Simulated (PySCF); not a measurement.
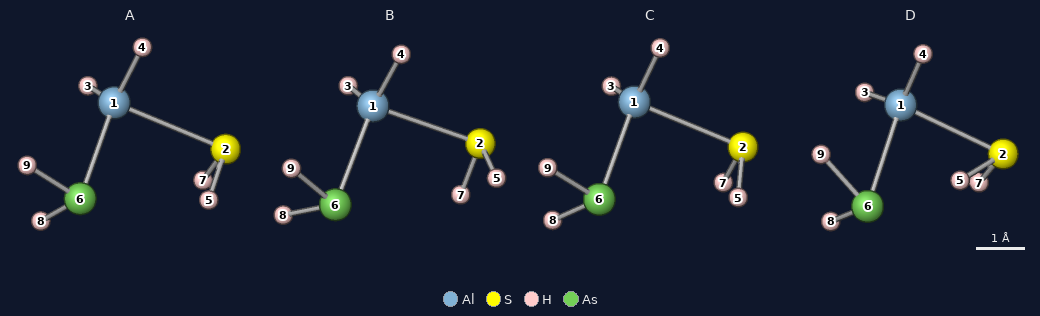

4 geometries from one relaxation of AlAsH6S (started from a transition state, displaced along its imaginary mode), in shuffled order. Style: ball-and-stick. Shown at a tilt.

Theory: PySCF 2.14.0, RKS PBE0-D4/def2-TZVP, density fitting. 

Question: Put them in the order of the run, from the start to the converged end.

Answer: D, A, C, B. They are steps 0, 3, 9, 27, at +13.1 kcal/mol, +3.74 kcal/mol, +0.63 kcal/mol relative to the last. The energy falls by 13.1 kcal/mol in 27 geometry steps. The largest move after the best rigid fit is that of H5, 1.19 Å. Largest moves by element: H 1.19 Å, S 0.33 Å, As 0.32 Å, Al 0.17 Å. Some distances before and after: H5–As6 2.281 → 3.541 Å, Al1–As6 2.553 → 2.462 Å, Al1–S2 2.476 → 2.541 Å, S2–H5 1.324 → 1.345 Å. Among the angles between lasting bonds that change: Al1–S2–H5 55.1° → 97.7°, Al1–As6–H9 72.9° → 91.8°, S2–Al1–H3 105.8° → 94.4°. Groups turn about Al1–S2 by about 35°.

Timing: a run of the PBE0-D4/def2-TZVP calculation behind this (9 atoms in its input) needed 4.7 min of wall time on 4 threads of Arm Neoverse V1. The host was shared, so the time is rough.
